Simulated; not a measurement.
# TlAuS: what a guessed cell relaxes into, part 2 of 2

Where does this trial cell of TlAuS go when cell and atoms are let free?

DFT PBE, scalar-relativistic, plane waves, PAW. The steps go on from the part before.

**4. Full relaxation**

The end of the coarse run is the new start.

File input.yaml:

```yaml
crystal:
  lattice:
    - [3.8595752996, -3.3e-09, 0.0]
    - [-1.929787647, 3.3424902589, 0.0]
    - [0.0, 0.0, 29.79145756]
  atoms:
    - { symbol: Tl, position: [0.0, 0.0, 0.2778465657] }
    - { symbol: S, position: [0.3333333333, 0.6666666667, 0.231784218] }
    - { symbol: Au, position: [0.6666666667, 0.3333333333, 0.3400758776] }
  periodic: [true, true, false]
basis:
  ecutwfc: 420
kpoints:
  mp_grid: { grid: [12, 12, 1] }
hamiltonian:
  xc: pbe
scf:
  occupations: { method: gaussian, width: 0.01 }
output:
  forces: true
  stress: true
  eigenvalues: true
  write_density: true
  write_potential: true
  elf: true
  volumetric_format: npy
relax:
  adjacent_minimum: "off"
  f_tol: 0.01
  max_steps: 80
  cell: { stress_2d_tol: 0.02 }
```

Command:

```bash
$ dft run input.yaml --threads 1 --pin off --max-ram 2048MiB --backend cpu --events-out ev --progress --plain --runs-dir out
```

The program printed:

```text
Warning: RAYON_NUM_THREADS=1 ignored (pool sized by the plan → 1); use --threads N
Engine: dft, aarch64-unknown-linux-gnu
Pseudopotentials: kind: paw
Pseudopotential: Tl, paw, valence charge 13, recommended cutoff 420 eV (normal), Tl.paw
Pseudopotential: S, paw, valence charge 6, recommended cutoff 420 eV (normal), S.paw
Pseudopotential: Au, paw, valence charge 19, recommended cutoff 420 eV (normal), Au.paw
Functional definition: PBE
  parameter kappa = 0.804
  parameter beta = 0.06672455060314922
  exchange = pbe_x(kappa = kappa, mu = beta*pi^2/3)
  correlation = pbe_c(beta = beta)
Crystal: 3 atoms, lattice volume = 384.327 Å³
Basis set: ecut = 420 eV, 7551 PW (Γ), exchange–correlation on 54×54×400 points (8 copies of the dense FFT grid, shifted against one another)
Bands: 23, of which v1, the nominal top of the filled ones, is band 19 counted from 1 (18 counted from 0)
Symmetry: 6 space group operations
Space group: P3m1 (ITA 156), of the structure as read, at distance tolerance 7.3e-5 Å
k-points: 19 of 144 (time reversal used)
Non-local potential: Tl, projectors of the file, l = 0: 2, l = 1: 2, l = 2: 2, l = 3: 1
Non-local potential: S, projectors of the file, l = 0: 2, l = 1: 2, l = 2: 2
Non-local potential: Au, projectors of the file, l = 0: 3, l = 1: 2, l = 2: 2, l = 3: 1
PAW form: soft (Blöchl's): semilocal exchange-correlation on the pseudo side does not see the compensation charge
PAW one-centre angular grid: Tl, 590 points (default); XC on 64 Gauss nodes
PAW one-centre angular grid: S, 110 points (default); XC on 64 Gauss nodes
PAW one-centre angular grid: Au, 590 points (default); XC on 64 Gauss nodes
Initial density: superposition of atomic densities (neutral atoms: chi_scale 0, normalization atom), corrected by the library's trained network
Initial wavefunctions: pseudopotential atomic-orbital guess
Functional: x = pbe(κ = 0.804, μ = 0.2195149727645171), c = pbe(β = 0.06672455060314922)
SCF iter   1: F=—  HF=-25494.508270 eV  |F-HF|=—  |Δ(HF+E_count)|=         —  Δρ=1.70e-3  dr2=6.38e-2  ethr=1.77e-3  ⟨swp⟩=12.8  Hψ=3371  notcnv=0
preconditioner: auto → none  [insulator: Δε(μ)=0.278 eV  Ē_g=9.721 eV  σ=0.010 eV  W_gap=1.00  n_scr=16 (ndim 8)  ℏωp=10.4 eV  f_vac=0.767  D(μ)=0.00/eV (n_scr^D=0)  ε∞_Penn≈2.1]
SCF iter   2: F=—  HF=-25494.613306 eV  |F-HF|=—  |Δ(HF+E_count)|=   1.05e-1  Δρ=4.99e-3  dr2=1.39e0  ethr=1.68e-4  ⟨swp⟩=5.5  Hψ=1397  notcnv=0
SCF iter   3: F=—  HF=-25494.506009 eV  |F-HF|=—  |Δ(HF+E_count)|=   1.07e-1  Δρ=7.01e-4  dr2=1.33e-2  ethr=1.68e-4  ⟨swp⟩=4.4  Hψ=1046  notcnv=0
SCF iter   4: F=—  HF=-25494.505321 eV  |F-HF|=—  |Δ(HF+E_count)|=   6.88e-4  Δρ=3.04e-4  dr2=5.89e-4  ethr=3.51e-5  ⟨swp⟩=3.4  Hψ=887  notcnv=0
SCF iter   5: F=—  HF=-25494.505627 eV  |F-HF|=—  |Δ(HF+E_count)|=   3.06e-4  Δρ=1.19e-4  dr2=3.91e-5  ethr=1.55e-6  ⟨swp⟩=3.9  Hψ=965  notcnv=0
SCF iter   6: F=—  HF=-25494.505629 eV  |F-HF|=—  |Δ(HF+E_count)|=   1.99e-6  Δρ=3.30e-5  dr2=6.67e-6  ethr=1.03e-7  ⟨swp⟩=3.7  Hψ=1028  notcnv=0  defer=1
SCF iter   7: F=—  HF=-25494.505635 eV  |F-HF|=—  |Δ(HF+E_count)|=   5.50e-6  Δρ=1.01e-5  dr2=3.52e-7  ethr=1.76e-8  ⟨swp⟩=3.1  Hψ=849  notcnv=0  defer=1
iter 8 did not close the SCF: its close was put off until two iterations running show no level that it waits for move by more than its bar (scf_convergence_deferred on its scf_iter line)
SCF iter   8: F=-25494.505635 eV  HF=-25494.505635 eV  |F-HF|=4.67e-8  |Δ(HF+E_count)|=   4.15e-7  Δρ=4.21e-6  dr2=5.57e-8  ethr=2.63e-10  ⟨swp⟩=17.9  Hψ=4715  notcnv=0
SCF iter   9: F=-25494.505635 eV  HF=-25494.505635 eV  |F-HF|=1.55e-8  |Δ(HF+E_count)|=   5.63e-8  Δρ=1.30e-6  dr2=2.91e-9  ethr=1.46e-10  ⟨swp⟩=10.3  Hψ=3669  notcnv=0
SCF 1 converged in 9 iterations: F = -25494.505635 eV  dr2 = 2.91e-9
relax step   1: F+E_penalty+E_count = -25494.50563503 eV  Δ(F+E_penalty+E_count) = +0.000e0 eV  max|allowed force component| = 3.614e-3 eV/Å  Δτ_max = 0.0000 Å  P = +0.032 N/m  Ω = 384.327 Å³  fix = [c, alpha, beta]  reactions: c +0.000 N/m  (9 SCF iters, dr2 threshold 1.00e-7 eV, accepted)
Crystal: 3 atoms, lattice volume = 384.582 Å³
Basis set: ecut = 420 eV, 7575 PW (Γ), exchange–correlation on 54×54×400 points (8 copies of the dense FFT grid, shifted against one another)
Initial density: handed on by an earlier stage of this run
Initial wavefunctions: those handed on with the density
iter 1 solved again at ethr=9.66e-9 eV; its pass at ethr=3.10e-3 eV (dr2=3.67e-6 eV) is discarded
SCF iter   1: F=—  HF=-25494.505687 eV  |F-HF|=—  |Δ(HF+E_count)|=         —  Δρ=2.03e-5  dr2=3.74e-6  ethr=9.66e-9  ⟨swp⟩=4.5  Hψ=3282  notcnv=0
preconditioner: auto → none  [insulator: Δε(μ)=0.284 eV  Ē_g=9.715 eV  σ=0.010 eV  W_gap=1.00  n_scr=16 (ndim 8)  ℏωp=10.4 eV  f_vac=0.766  D(μ)=0.00/eV (n_scr^D=0)  ε∞_Penn≈2.1]
SCF iter   2: F=—  HF=-25494.505639 eV  |F-HF|=—  |Δ(HF+E_count)|=   4.80e-5  Δρ=3.38e-5  dr2=6.03e-5  ethr=9.66e-9  ⟨swp⟩=2.4  Hψ=762  notcnv=0
SCF iter   3: F=—  HF=-25494.505635 eV  |F-HF|=—  |Δ(HF+E_count)|=   4.70e-6  Δρ=1.00e-5  dr2=3.39e-6  ethr=9.66e-9  ⟨swp⟩=3.2  Hψ=904  notcnv=0
SCF iter   4: F=—  HF=-25494.505634 eV  |F-HF|=—  |Δ(HF+E_count)|=   2.79e-7  Δρ=3.55e-6  dr2=1.16e-7  ethr=8.91e-9  ⟨swp⟩=1.2  Hψ=445  notcnv=0
SCF iter   5: F=—  HF=-25494.505634 eV  |F-HF|=—  |Δ(HF+E_count)|=   1.75e-8  Δρ=1.35e-6  dr2=1.36e-8  ethr=3.04e-10  ⟨swp⟩=2.6  Hψ=778  notcnv=0
SCF iter   6: F=—  HF=-25494.505634 eV  |F-HF|=—  |Δ(HF+E_count)|=  8.37e-10  Δρ=6.43e-7  dr2=1.52e-9  ethr=3.59e-11  ⟨swp⟩=3.0  Hψ=918  notcnv=0
SCF iter   7: F=-25494.505634 eV  HF=-25494.505634 eV  |F-HF|=5.93e-10  |Δ(HF+E_count)|=  7.42e-10  Δρ=2.44e-7  dr2=7.41e-10  ethr=3.87e-12  ⟨swp⟩=11.6  Hψ=3560  notcnv=0
SCF 2 converged in 7 iterations: F = -25494.505634 eV  dr2 = 7.41e-10
relax step   2: F+E_penalty+E_count = -25494.50563438 eV  Δ(F+E_penalty+E_count) = +6.487e-7 eV  max|allowed force component| = 1.440e-3 eV/Å  Δτ_max = 0.0004 Å  P = +0.011 N/m  Ω = 384.582 Å³  energy of the carried Pulay correction = -1.253e-5 eV  fix = [c, alpha, beta]  reactions: c +0.000 N/m  (7 SCF iters, dr2 threshold 1.47e-9 eV, accepted)
Initial wavefunctions: pseudopotential atomic-orbital guess (no wavefunctions were taken with the density)
iter 1 solved again at ethr=6.05e-7 eV; its pass at ethr=3.10e-3 eV (dr2=2.30e-4 eV) is discarded
SCF iter   1: F=—  HF=-25494.505348 eV  |F-HF|=—  |Δ(HF+E_count)|=         —  Δρ=1.89e-5  dr2=3.11e-8  ethr=6.05e-7  ⟨swp⟩=5.1  Hψ=5096  notcnv=0
eigensolver tolerance schedule: the retry pair's looser diagonalisation over-reported the residual by 7394.30 of it (diagonalisation noise at an unbounded share of the residual, at the tolerance the schedule requests for it); recorded, not acted on — ethr = c·dr2/N_el stays at c = 1.0e-1
preconditioner: auto → none  [insulator: Δε(μ)=0.284 eV  Ē_g=9.709 eV  σ=0.010 eV  W_gap=1.00  n_scr=16 (ndim 8)  ℏωp=10.4 eV  f_vac=0.766  D(μ)=0.00/eV (n_scr^D=0)  ε∞_Penn≈2.1]
SCF iter   2: F=—  HF=-25494.505502 eV  |F-HF|=—  |Δ(HF+E_count)|=   1.54e-4  Δρ=9.47e-6  dr2=1.98e-8  ethr=8.18e-11  ⟨swp⟩=5.7  Hψ=1848  notcnv=0
SCF iter   3: F=—  HF=-25494.505610 eV  |F-HF|=—  |Δ(HF+E_count)|=   1.08e-4  Δρ=4.40e-6  dr2=2.71e-7  ethr=5.22e-11  ⟨swp⟩=3.9  Hψ=999  notcnv=0  defer=1  recentre
SCF iter   4: F=—  HF=-25494.505638 eV  |F-HF|=—  |Δ(HF+E_count)|=   2.75e-5  Δρ=1.90e-6  dr2=3.73e-8  ethr=5.22e-11  ⟨swp⟩=3.4  Hψ=903  notcnv=0
SCF iter   5: F=—  HF=-25494.505648 eV  |F-HF|=—  |Δ(HF+E_count)|=   1.05e-5  Δρ=6.01e-7  dr2=5.30e-10  ethr=5.22e-11  ⟨swp⟩=2.7  Hψ=648  notcnv=0  defer=1
SCF iter   6: F=—  HF=-25494.505651 eV  |F-HF|=—  |Δ(HF+E_count)|=   2.83e-6  Δρ=1.42e-7  dr2=1.03e-10  ethr=1.39e-12  ⟨swp⟩=3.6  Hψ=1010  notcnv=0
SCF iter   7: F=—  HF=-25494.505651 eV  |F-HF|=—  |Δ(HF+E_count)|=   1.04e-7  Δρ=6.21e-8  dr2=1.59e-11  ethr=1.00e-12  ⟨swp⟩=1.8  Hψ=467  notcnv=0
SCF iter   8: F=—  HF=-25494.505651 eV  |F-HF|=—  |Δ(HF+E_count)|=   2.21e-8  Δρ=3.23e-8  dr2=7.43e-12  ethr=1.00e-12  ⟨swp⟩=9.4  Hψ=3157  notcnv=0
SCF iter   9: F=-25494.505651 eV  HF=-25494.505651 eV  |F-HF|=5.46e-11  |Δ(HF+E_count)|=  4.00e-11  Δρ=1.83e-8  dr2=1.74e-12  ethr=1.00e-12  ⟨swp⟩=6.1  Hψ=2488  notcnv=0
SCF 3 converged in 9 iterations: F = -25494.505651 eV  dr2 = 1.74e-12
relax step   3: F+E_penalty+E_count = -25494.50565115 eV  Δ(F+E_penalty+E_count) = -1.676e-5 eV  max|allowed force component| = 1.441e-3 eV/Å  Δτ_max = 0.0000 Å  P = +0.011 N/m  Ω = 384.582 Å³  fix = [c, alpha, beta]  reactions: c +0.000 N/m  stress off target by 1.10e-2 N/m on what of the cell is left free  SCF on the basis re-selected at this cell (its energy is not comparable with the rows above)  (9 SCF iters)
basis re-selected at this cell: Δ(F+E_penalty+E_count) = -1.676e-5 eV, ΔP = -0.000 N/m vs the last step (what re-selecting the basis moved, of the pressure what is left beyond the Pulay correction that the steps carried, after the strain that the cell walked since its last selection, with what the two solves' SCF thresholds leave and, on support functions, any second-order correction that the steps lacked; it is no measure of the basis error at this ecutwfc). This SCF's stress stands 1.10e-2 N/m from its target on what of the cell is left free (relax.cell.stress_2d_tol is 2.00e-2 N/m) and its largest allowed force component is 1.44e-3 eV/Å (relax.f_tol is 1.00e-2 eV/Å): within both
WARN: The output density's exchange-correlation potential varies sharply where the density is thin. Do not read a vacuum level from v_tot or v_xc, or from such a field of the output density. On a cell that repeats whose density bears no net charge and no dipole along the vacuum's axis use v_es (v_loc + v_h of the components); under efield.dipole_correction with no amplitude use v_es + v_field, which holds any external_charges[].barrier, or the levels of the report's work_function block, which leave it out; under a non-zero efield.amplitude the vacuum is tilted and has no level; on a cell that repeats and bears such a dipole with no correction it is tilted too, and efield.dipole_correction with no amplitude gives each side of its ramp a level where efield: is served; in a cell that repeats whose density bears a net charge (total_charge, or a fill off its count) it is curved and has none; of a slab under crystal.periodic whose density bears no net charge use v_es, which has a level on each side, short of where the two are joined; of another it falls or rises all the way out and has none; of a slab beside external_charges read slab_vacuum_level instead, which it has where they leave it neutral. The grid or the basis barely resolves most such structure, and the values can differ between equally converged runs; as a rule a tighter scf.convergence.dr2_threshold does not remove it. Where the density itself ripples (under the LDA too) a higher basis.ecutwfc lessens it. The files hold the spikes' plane waves up to the density's cutoff. Files: v_tot_of_output_density and the like, and their columns of v_z.tsv (output.write_potential); v_xc_of_output_density and the like, and their columns of v_comp_z.tsv (output.write_potential_components). Measured: with its Gaussian average of σ = 0.25 Å subtracted twice, the exchange-correlation potential is over 0.1 eV at 2 of the grid points where the equally averaged density (valence and model cores) is under 1e-3 e/Å³, and 0.193 eV at the most among them, at an averaged density of 3.3e-9 e/Å³. See output.write_potential in the manual, Limitations
SCF converged after 9 iterations
Free energy (F): -25494.505651 eV
Harris-Foulkes:  -25494.505651 eV  (|F-HF|=5.46e-11)
Internal energy: -25494.505651 eV  (E = F + TS)
E sigma→0 (E₀):  -25494.505651 eV
Fermi energy:    -5.403348 eV
--- Per-component energies (eV) ---
  E_band       = -936.744721
  E_kinetic    = 1048.752597
  E_local      = -63744.722783  (includes V_loc(G=0)·N_el)
  E_nonlocal   = 421.181371
  E_hartree    = 31243.922864
  E_xc         = -551.173191
  E_vxc        = -498.863966  (∫ρ·V_xc dr)
  E_paw        = -20478.332353  (= ΣΔE_a)
  E_vpaw       = -650.939121  (= ΣTr[D̂ρ^β])
  E_aug_tail   = 0.001467  (compensation charges beyond the density's cutoff)
  E_ewald      = 26565.864377
  E_smearing   = -0.000000  (= −TS)
  E_closure    = -0.000000  (closes the sum)
  Σ components = -25494.505651   (vs F -25494.505651, Δ=0.00e0)
--- Forces (eV/Å), atoms counted from 1 ---
  atom   1  Tl     0.00000000     0.00000000    -0.00076757
  atom   2  S      0.00000000     0.00000000     0.00144129
  atom   3  Au     0.00000000     0.00000000    -0.00067213
  max |Σ_I F_I| component: 1.59e-6 eV/Å
--- 2D stress c σ (N/m, compression-positive) ---
        0.010975      -0.000000       0.000000
       -0.000000       0.010975      -0.000000
        0.000000      -0.000000       0.000000
  P = ½ c Tr σ = 0.0110 N/m
--- Band table (eV; the first three rows and the last of 19) ---
  k-point 0: bands = ["-109.7650", "-61.2519", "-61.2223", "-61.2223", "-18.2630", "-16.6390", "-16.6390", "-16.4448", "-16.3766", "-16.3766", "-12.0445", "-8.7512", "-8.4673", "-8.4673", "-8.1850", "-8.1850", "-7.3206", "-6.0339", "-6.0339", "-4.8005", "-1.9672 (-1.9673°)", "-0.4742", "0.2711"]
  k-point 1: bands = ["-109.7650", "-61.2519", "-61.2225", "-61.2223", "-18.2441", "-16.6276", "-16.6162", "-16.4353", "-16.3741", "-16.3728", "-11.9870", "-8.7340", "-8.4882", "-8.4431", "-8.2140", "-8.1932", "-7.3040", "-6.3678", "-6.0925", "-4.5971", "-1.7712 (-1.7713°)", "-0.3685", "0.2042"]
  k-point 2: bands = ["-109.7650", "-61.2518", "-61.2231", "-61.2225", "-18.1997", "-16.5999", "-16.5492", "-16.4242", "-16.3631", "-16.3324", "-11.8419", "-8.6956", "-8.5409", "-8.3889", "-8.2811", "-8.2042", "-7.4252", "-6.8115", "-6.2444", "-4.2458", "-1.6383 (-1.6383°)", "-0.4014", "-0.0307"]
  k-point 18: bands = ["-109.7650", "-61.2516", "-61.2246", "-61.2245", "-18.0926", "-16.6171", "-16.3861", "-16.3700", "-16.3134", "-15.3194", "-11.7772", "-9.0984", "-8.7599", "-8.6249", "-8.3015", "-8.2908", "-7.9421", "-6.9872", "-5.5455", "-5.2612", "-2.3917", "-1.3589", "-0.7724"]
  ° read free of the cell's end (the report's vacuum.weakly_bound_levels)
--- Relaxed structure (2 steps of the walk, 2 accepted, 1 SCFs on fresh bases) ---
  F+E_penalty+E_count = -25494.50565115 eV   max|allowed force component| = 1.441e-3 eV/Å   (the final SCF, on the basis selected at the relaxed cell)
  cell:  # Å, volume = 384.5816 Å³
    - [3.8608509567719866, -3.267660406814121e-9, -7.122624118611766e-132]
    - [-1.9304254755561163, 3.343595010423826, 1.24685039190937e-131]
    - [-5.497842052954109e-131, 7.938937977416971e-131, 29.79145756]
  atoms:
    - { symbol: Tl, position: [1.320243204585695e-35, -5.121743356939866e-35, 0.27785621763445756] }
    - { symbol: S, position: [0.3333333333333334, 0.6666666666666667, 0.23178778453617335] }
    - { symbol: Au, position: [0.6666666666666665, 0.3333333333333333, 0.34006265912936917] }
```

Wall time 2.2 min (1 thread of Arm Neoverse N1, shared host); peak memory 0.56 GiB.

Step by step:

| step | energy from step 1 (eV/cell) | largest force component (eV/Å) | area (Å²) |
| --- | --- | --- | --- |
| 1 | 0.0000 | 0.0036 | 12.901 |
| 2 | 0.0000 | 0.0014 | 12.909 |
| 3 | 0.0000 | 0.0014 | 12.909 |

Step 1 is the start. The plane-wave basis is chosen anew at step 3, where the geometry repeats and the energy can jump.

|  | before | after |
| --- | --- | --- |
| a (Å) | 3.860 | 3.861 |
| b (Å) | 3.860 | 3.861 |
| γ (°) | 120.0 | 120.0 |
| area (Å²/atom) | 4.30 | 4.30 |
| thickness between outermost nuclei (Å) | 3.23 | 3.23 |
| shortest distance (Å) | 2.617 | 2.618 |
| layer group | p3m1 (No. 69) | p3m1 (No. 69) |

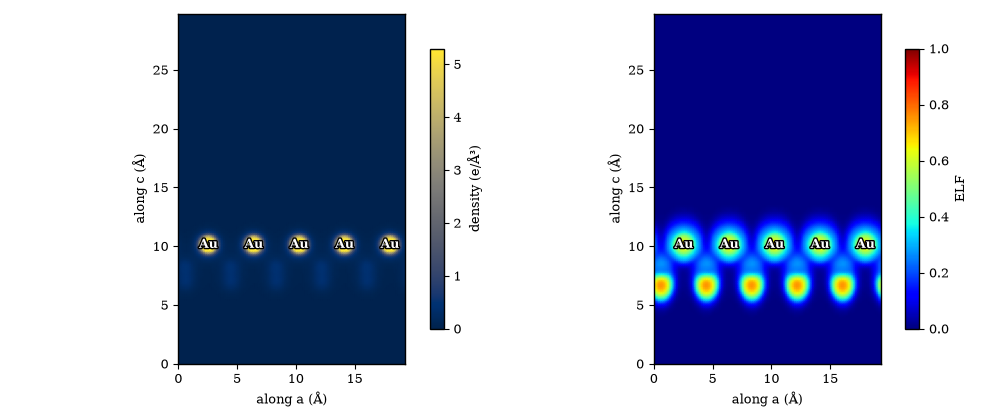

Density (left) and ELF (right) in a lattice plane of the grid's cell (edges 3.86 and 29.79 Å, at 0.333 of the third edge), which holds Au. Only atoms in the plane are labelled; the density scale stops at 5.30 e/Å³. Both are smooth fields of the valence electrons: close to the nuclei they are not physical.

The highest ELF values outside the cores: 0.92 beside S, off the lines to its neighbours, 0.9 Å from S; 0.87 in the shell around S, 0.8 Å from S.

**5. Results**

This closing draws on all 2 parts. Changes of volume or cell count from the first structure of part 1.

```
                              quantity                                 value
symmetry at the end (tolerance 0.02 Å)             layer group p3m1 (No. 69)
                          relaxed cell  a = 3.861 Å, b = 3.861 Å, γ = 120.0°
                                  area                          4.30 Å²/atom
    thickness between outermost nuclei                                3.23 Å
              energy over the elements                         +0.34 eV/atom
                       gap on the mesh                               0.28 eV
```

In words: The layer group p3m1 (No. 69) is kept, and the area per atom grows by 27.3 % from the first guess. The formation energy is positive, so the separate elements lie lower. No finished test with a distortion of lower symmetry is shown, so the end may be a saddle point. Spin-orbit coupling is left out, which matters for the bands of Au, Tl.
